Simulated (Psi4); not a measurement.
AlNH$_{3}$: property calculation

The run: property calculation of AlNH$_{3}$, multiplicity 2, SMILES [NH2][AlH]. Method and program: CASSCF/cc-pVDZ, ROHF (Psi4 1.11).

The geometry comes from this level: PBE0-D4/def2-TZVP.

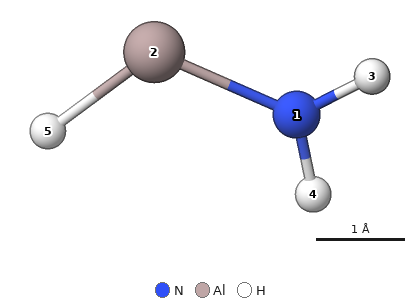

**Figure 1.** The structure as given in the input (ball-and-stick view, seen at a tilt; atoms are numbered from 1 in the order of the input). Sticks mark near contacts. Bond lengths as drawn: Al–H 1.60 Å, Al–N 1.77 Å and H–N 1.01 Å.

Input (input.inp)
```
memory 1600 MB

molecule {
  0 2
  N     -0.116600    -0.660800     0.175100
  Al     0.836600     0.833900     0.120800
  H      0.148500    -1.505300     0.655500
  H     -1.010300    -0.782800    -0.277400
  H      0.191800     2.041400    -0.715400
  symmetry c1
}

set basis cc-pVDZ
set reference rohf
set puream true
set scf_type df
set restricted_docc [9]
set active [5]
set mcscf_type df
set mcscf_maxiter 80
set mcscf_r_convergence 0.0001
set mcscf_e_convergence 1e-06
set nat_orbs true
set maxiter 100

e, wfn = energy('casscf', return_wfn=True)
oeprop(wfn, 'DIPOLE', 'QUADRUPOLE', 'MULLIKEN_CHARGES', 'LOWDIN_CHARGES')
```

Run on 1 thread of Intel Xeon (Sapphire Rapids), 16 GiB of memory available, shared host.

Run as:
```bash
psi4 -n 1 input.inp input.out
```

The program's output
```
Psi4 1.11 release

   => Loading Basis Set <=

    Name: CC-PVDZ
    Role: ORBITAL
    Keyword: BASIS

         ---------------------------------------------------------
                                   SCF
                             ROHF Reference
                        1 Threads,   1525 MiB Core
         ---------------------------------------------------------

  ==> Geometry <==

    Molecular point group: c1
    Full point group: C1

    Geometry (in Angstrom), charge = 0, multiplicity = 2:

       Center              X                  Y                   Z               Mass
    ------------   -----------------  -----------------  -----------------  -----------------
         N           -0.577077949043    -0.956155784408     0.053045872717    14.003074004430
         AL           0.376122050957     0.538544215592    -0.001254127283    26.981538530000
         H           -0.311977949043    -1.800655784408     0.533445872717     1.007825032230
         H           -1.470777949043    -1.078155784408    -0.399454127283     1.007825032230
         H           -0.268677949043     1.746044215592    -0.837454127283     1.007825032230

  Running in c1 symmetry.

  Rotational constants: A =      5.08033  B =      0.45751  C =      0.41972 [cm^-1]
  Rotational constants: A = 152304.41913  B =  13715.89504  C =  12582.74593 [MHz]
  Nuclear repulsion =   46.235092034097001

  Charge       = 0
  Multiplicity = 2
  Electrons    = 23
  Nalpha       = 12
  Nbeta        = 11

  ==> Algorithm <==

  SCF Algorithm Type is DF.
  DIIS enabled.
  MOM disabled.
  Fractional occupation disabled.
  Guess Type is SAD.
  Energy threshold   = 1.00e-08
  Density threshold  = 1.00e-08
  Integral threshold = 1.00e-12

  ==> Primary Basis <==

  Basis Set: CC-PVDZ
    Blend: CC-PVDZ
    Number of shells: 23
    Number of basis functions: 47
    Number of Cartesian functions: 49
    Spherical Harmonics?: true
    Max angular momentum: 2

   => Loading Basis Set <=

    Name: (CC-PVDZ AUX)
    Role: JKFIT
    Keyword: DF_BASIS_SCF

  ==> Integral Setup <==

  DFHelper Memory: AOs need 0.005 GiB; user supplied 1.118 GiB.
  SCF_SUBTYPE=INCORE selected. In-core MEM_DF algorithm will be used.
  Using in-core AOs.

  ==> MemDFJK: Density-Fitted J/K Matrices <==

    J tasked:                   Yes
    K tasked:                   Yes
    wK tasked:                   No
    Memory [MiB]:              1144
    Algorithm:                 Core
    Schwarz Cutoff:           1E-12
    Mask sparsity (%):       0.0000
    Fitting Condition:        1E-10

   => Auxiliary Basis Set <=

  Basis Set: (CC-PVDZ AUX)
    Blend: CC-PVDZ-JKFIT
    Number of shells: 87
    Number of basis functions: 251
    Number of Cartesian functions: 286
    Spherical Harmonics?: true
    Max angular momentum: 3

  Minimum eigenvalue in the overlap matrix is 1.9346285831E-02.
  Reciprocal condition number of the overlap matrix is 4.2997837866E-03.
    Using symmetric orthogonalization.

  ==> Pre-Iterations <==

  SCF Guess: Superposition of Atomic Densities via on-the-fly atomic UHF (no occupation information).

   -------------------------
    Irrep   Nso     Nmo
   -------------------------
     A         47      47
   -------------------------
    Total      47      47
   -------------------------

  ==> Iterations <==

                           Total Energy        Delta E     RMS |[F,P]|

   @DF-ROHF iter SAD:  -297.29646663951934   -2.97296e+02   0.00000e+00
   @DF-ROHF iter   1:  -297.99865457880372   -7.02188e-01   7.17765e-03 DIIS
   @DF-ROHF iter   2:  -298.06672074317197   -6.80662e-02   4.54394e-03 DIIS
   @DF-ROHF iter   3:  -298.10632223621008   -3.96015e-02   4.20818e-04 DIIS
   @DF-ROHF iter   4:  -298.10707483748450   -7.52601e-04   8.77782e-05 DIIS
   @DF-ROHF iter   5:  -298.10710822336995   -3.33859e-05   1.61355e-05 DIIS
   @DF-ROHF iter   6:  -298.10710966563437   -1.44226e-06   3.74330e-06 DIIS
   @DF-ROHF iter   7:  -298.10710976718127   -1.01547e-07   1.03384e-06 DIIS
   @DF-ROHF iter   8:  -298.10710977753001   -1.03487e-08   2.43555e-07 DIIS
   @DF-ROHF iter   9:  -298.10710977805712   -5.27109e-10   4.03411e-08 DIIS
   @DF-ROHF iter  10:  -298.10710977806735   -1.02318e-11   8.74967e-09 DIIS
  Energy and wave function converged.

  ==> Post-Iterations <==

    Orbital Energies [Eh]
    ---------------------

    Doubly Occupied:

       1A    -58.473578     2A    -15.527512     3A     -4.888069
       4A     -3.202106     5A     -3.200982     6A     -3.200212
       7A     -1.101989     8A     -0.632510     9A     -0.584354
      10A     -0.452398    11A     -0.394565

    Singly Occupied:

      12A     -0.112676

    Virtual:

      13A      0.077892    14A      0.139920    15A      0.188309
      16A      0.246172    17A      0.265437    18A      0.305828
      19A      0.374307    20A      0.378745    21A      0.420690
      22A      0.430365    23A      0.450783    24A      0.508896
      25A      0.546793    26A      0.776723    27A      0.837706
      28A      0.922188    29A      1.001714    30A      1.083681
      31A      1.159934    32A      1.210963    33A      1.415125
      34A      1.496215    35A      1.695216    36A      1.758766
      37A      1.758859    38A      1.947360    39A      2.047234
      40A      2.095960    41A      2.329131    42A      2.380071
      43A      2.453980    44A      2.575837    45A      2.746699
      46A      3.140826    47A      3.315815

    Final Occupation by Irrep:
              A
    DOCC [    11 ]
    SOCC [     1 ]
    NA   [    12 ]
    NB   [    11 ]

  @DF-ROHF Final Energy:  -298.10710977806735

   => Energetics <=

    Nuclear Repulsion Energy =             46.2350920340970006
    One-Electron Energy =                -505.0667876202670072
    Two-Electron Energy =                 160.7245858081026029
    Total Energy =                       -298.1071097780674108

Computation Completed

Properties will be evaluated at   0.000000,   0.000000,   0.000000 [a0]

Properties computed using the SCF density matrix

 Multipole Moments:

 ------------------------------------------------------------------------------------
     Multipole            Electronic (a.u.)      Nuclear  (a.u.)        Total (a.u.)
 ------------------------------------------------------------------------------------

 L = 1.  Multiply by 2.5417464519 to convert [e a0] to [Debye]
 Dipole X            :          2.2135932           -2.2703034           -0.0567102
 Dipole Y            :          1.1228824           -1.5586141           -0.4357317
 Dipole Z            :          0.7979838           -0.6584655            0.1395183
 Magnitude           :                                                    0.4610244

 ------------------------------------------------------------------------------------

	total time  =          0 seconds =       0.00 minutes
  Constructing Basis Sets for MCSCF...

   => Loading Basis Set <=

    Name: (CC-PVDZ AUX)
    Role: JKFIT
    Keyword: DF_BASIS_SCF

         ---------------------------------------------------------
                Multi-Configurational Self-Consistent Field
                            (a 'D E T C I' module)

         ---------------------------------------------------------

Warning: iopen=0,opentype!=closed. Making iopen=1

   ==> Parameters <==

    EX LEVEL       =        5      H0 BLOCKSIZE  =     1000
    VAL EX LEVEL   =        0      H0 GUESS SIZE =     1000
    H0COUPLINGSIZE =        0      H0 COUPLING   =       NO
    MAXITER        =       12      NUM PRINT     =       20
    NUM ROOTS      =        1      ICORE         =        1
    PRINT LVL      =        1      FCI           =      YES
    R CONV         = 1.00e-07      MIXED         =      YES
    E CONV         = 1.00e-06      MIXED4        =      YES
    R4S            =       NO      REPL OTF      =       NO
    DIAG METHOD    =      SEM      FOLLOW ROOT   =        0
    PRECONDITIONER = DAVIDSON      UPDATE        = DAVIDSON
    S              =   0.5000      Ms0           =       NO
    GUESS VECTOR   =  H0BLOCK      OPENTYPE      = HIGHSPIN
    COLLAPSE SIZE  =        1      HD AVG        = EVANGELISTI
    MAX NUM VECS   =       13      REF SYM       =     AUTO
    IOPEN        =      YES

    EX ALLOW       =  1  1  1  1  1
    STATE AVERAGE  =  0(1.00)

   ==> CI Orbital and Space information <==

   ------------------------------------
               Space    Total     A
   ------------------------------------
                 Nso       47    47
                 Nmo       47    47
               Ndocc       11    11
               Nsocc        1     1
   ------------------------------------
               MCSCF Spaces
   ------------------------------------
         Frozen DOCC        0     0
     Restricted DOCC        9     9
              Active        5     5
     Restricted UOCC       33    33
         Frozen UOCC        0     0
   ------------------------------------

   ==> Setting up CI strings <==

    There are 10 alpha and 10 beta strings
    The CI space requires 100 (1.00E+02) determinants and 1 blocks

   ==> Setting up DF-MCSCF integrals <==

  DFHelper Memory: AOs need 0.005 GiB; user supplied 1.192 GiB.
  SCF_SUBTYPE=INCORE selected. In-core MEM_DF algorithm will be used.
  Using in-core AOs.

  ==> MemDFJK: Density-Fitted J/K Matrices <==

    J tasked:                   Yes
    K tasked:                   Yes
    wK tasked:                   No
    Memory [MiB]:              1220
    Algorithm:                 Core
    Schwarz Cutoff:           1E-12
    Mask sparsity (%):       0.0000
    Fitting Condition:        1E-10

   => Auxiliary Basis Set <=

  Basis Set: (CC-PVDZ AUX)
    Blend: CC-PVDZ-JKFIT
    Number of shells: 87
    Number of basis functions: 251
    Number of Cartesian functions: 286
    Spherical Harmonics?: true
    Max angular momentum: 3

  DFHelper Memory: AOs need 0.005 GiB; user supplied 1.192 GiB.
  SCF_SUBTYPE=INCORE selected. In-core MEM_DF algorithm will be used.
  Using in-core AOs.

   ==> Starting DF-MCSCF iterations <==

           Iter         Total Energy       Delta E   Orb RMS    CI RMS  NCI NORB
   @DF-MCSCF  1:   -298.109921693069   -2.8119e-03  1.10e-03  1.23e-13    1    1  Initial CI
   @DF-MCSCF  2:   -298.118676124272   -8.7544e-03  3.15e-03  8.52e-07    7    1  TS
      Warning! Maxstep = 0.65, scaling to 0.50
   @DF-MCSCF  3:   -298.129725285160   -1.1049e-02  3.28e-03  9.22e-07    8    1  TS
   @DF-MCSCF  4:   -298.143745835443   -1.4021e-02  2.33e-03  1.81e-06    8    1  TS, DIIS
   @DF-MCSCF  5:   -298.148281606769   -4.5358e-03  1.19e-03  1.47e-06    7    1  TS, DIIS
   @DF-MCSCF  6:   -298.149477159547   -1.1956e-03  4.61e-04  1.13e-06    7    1  TS, DIIS
   @DF-MCSCF  7:   -298.149531956172   -5.4797e-05  2.90e-04  1.54e-07    7    1  TS, DIIS
   @DF-MCSCF  8:   -298.149580877923   -4.8922e-05  1.55e-04  2.28e-07    7    1  TS, DIIS
   @DF-MCSCF  9:   -298.149593034258   -1.2156e-05  7.05e-05  1.27e-07    7    1  TS, DIIS
   @DF-MCSCF 10:   -298.149594707883   -1.6736e-06  2.82e-05  4.32e-08    7    1  TS, DIIS
   @DF-MCSCF 11:   -298.149594971114   -2.6323e-07  1.40e-05  6.63e-09    8    1  TS, DIIS

          @DF-MCSCF has converged!

   @DF-MCSCF Final Energy: -298.149594971114425

   Computing CI Natural Orbitals

   ==> Starting CI iterations <==

    H0 Block Eigenvalue = -298.14959497

    Simultaneous Expansion Method (Block Davidson Method)
    Using 1 initial trial vectors

     Iter   Root       Total Energy       Delta E      C RMS

   @CI  0:     0   -298.149594971114   -6.6297E+00   2.7813E-13
    Warning: Norm of correction (root 0) is < 1.0E-13
   @CI  1:     0   -298.149594971114   0.0000E+00   1.0514E-13 c

   ==> Energetics <==

    SCF energy =         -298.107109778067411
    Total MCSCF energy = -298.149594971114425

   ==> MCSCF root 0 information <==

    MCSCF Root 0 energy =  -298.149594971114425

   Active Space Natural occupation numbers:

         A   1.980222         A   1.973920         A   1.000723
         A   0.025964         A   0.019171

   The 20 most important determinants:

    *   1   -0.988392  (    0,    0)  10AX 11AX 12AA
    *   2   -0.088735  (    2,    3)  10AX 12AA 13AX
    *   3   -0.066011  (    6,    7)  11AX 12AA 14AX
    *   4   -0.052565  (    2,    7)  10AA 11AB 12AA 13AA 14AB
    *   5   -0.052017  (    6,    3)  10AB 11AA 12AA 13AB 14AA
    *   6    0.032795  (    0,    9)  10AA 11AA 12AA 13AB 14AB
    *   7    0.032597  (    9,    0)  10AB 11AB 12AA 13AA 14AA
    *   8   -0.022549  (    6,    2)  11AX 12AX 14AA
    *   9   -0.021394  (    2,    2)  10AA 11AB 12AX 13AA
    *  10   -0.019714  (    3,    6)  10AB 11AA 12AA 13AA 14AB
    *  11   -0.019476  (    5,    4)  10AA 11AB 12AA 13AB 14AA
    *  12   -0.014682  (    5,    6)  10AX 12AA 14AX
    *  13    0.013860  (    4,    7)  10AA 11AX 14AX
    *  14   -0.013669  (    3,    4)  11AX 12AA 13AX
    *  15   -0.013009  (    0,    5)  10AA 11AA 12AX 13AB
    *  16    0.012922  (    4,    3)  10AX 11AA 13AB 14AA
    *  17    0.012851  (    7,    0)  10AX 11AB 13AA 14AA
    *  18   -0.012079  (    9,    9)  12AA 13AX 14AX
    *  19   -0.008385  (    3,    1)  10AB 11AA 12AX 13AA
    *  20   -0.006506  (    1,    1)  10AX 11AA 12AB 13AA

Properties will be evaluated at   0.000000,   0.000000,   0.000000 [a0]

Properties computed using the CASSCF density matrix

 Multipole Moments:

 ------------------------------------------------------------------------------------
     Multipole            Electronic (a.u.)      Nuclear  (a.u.)        Total (a.u.)
 ------------------------------------------------------------------------------------

 L = 1.  Multiply by 2.5417464519 to convert [e a0] to [Debye]
 Dipole X            :          2.1201028           -2.2703034           -0.1502006
 Dipole Y            :          0.9780368           -1.5586141           -0.5805773
 Dipole Z            :          0.8026234           -0.6584655            0.1441579
 Magnitude           :                                                    0.6167753

 ------------------------------------------------------------------------------------

Properties will be evaluated at   0.000000,   0.000000,   0.000000 [a0]
OEProp: No title given, name of density matrix used for the following properties is 'T'

 Multipole Moments:

 ------------------------------------------------------------------------------------
     Multipole            Electronic (a.u.)      Nuclear  (a.u.)        Total (a.u.)
 ------------------------------------------------------------------------------------

 L = 1.  Multiply by 2.5417464519 to convert [e a0] to [Debye]
 Dipole X            :          2.1201028           -2.2703034           -0.1502006
 Dipole Y            :          0.9780368           -1.5586141           -0.5805773
 Dipole Z            :          0.8026234           -0.6584655            0.1441579
 Magnitude           :                                                    0.6167753

 L = 2.  Multiply by 1.3450342976 to convert [e a0^2] to [Debye ang]
 Quadrupole XX       :        -38.0940936           23.2223487          -14.8717449
 Quadrupole XY       :        -28.3833042           29.1901075            0.8068034
 Quadrupole XZ       :         -1.9257342            1.5201203           -0.4056139
 Quadrupole YY       :        -78.0987642           62.9345792          -15.1641850
 Quadrupole YZ       :          9.0429716           -8.4131845            0.6297870
 Quadrupole ZZ       :        -19.3501805            4.1609155          -15.1892650
 Traceless XX        :          7.0869192           -6.8835991            0.2033200
 Traceless YY        :        -32.9177514           32.8286314           -0.0891200
 Traceless ZZ        :         25.8308323          -25.9450323           -0.1142000

 ------------------------------------------------------------------------------------
  Mulliken Charges: (a.u.)
   Center  Symbol    Alpha    Beta     Spin     Total
       1     N     3.72823  3.71074  0.01749 -0.43897
       2    AL     6.78084  5.84132  0.93952  0.37785
       3     H     0.43575  0.43915 -0.00340  0.12510
       4     H     0.44348  0.43476  0.00872  0.12175
       5     H     0.61170  0.57403  0.03767 -0.18573

   Total alpha = 12.00000, Total beta = 11.00000, Total charge = -0.00000

  Lowdin Charges: (a.u.)
   Center  Symbol    Alpha    Beta     Spin     Total
       1     N     3.57508  3.55366  0.02142 -0.12874
       2    AL     6.89191  5.95846  0.93344  0.14963
       3     H     0.47364  0.47126  0.00239  0.05510
       4     H     0.47656  0.46620  0.01036  0.05724
       5     H     0.58281  0.55042  0.03239 -0.13323

  Total alpha = 12.00000, Total beta = 11.00000, Total charge = -0.00000

    Psi4 run time: 0:00:01.37
```

Summary

```tsv
quantity	value
outcome	converged
total energy	−298.149595 hartree
SCF energy	−298.107110 hartree
CASSCF energy	−298.149595 hartree
correlation energy	−0.042485 hartree
basis functions	47
wall time	2.2 s
peak memory	0.23 GiB
```

Remarks

Further notes kept with the run: active space taken by orbital order; may be a local solution.
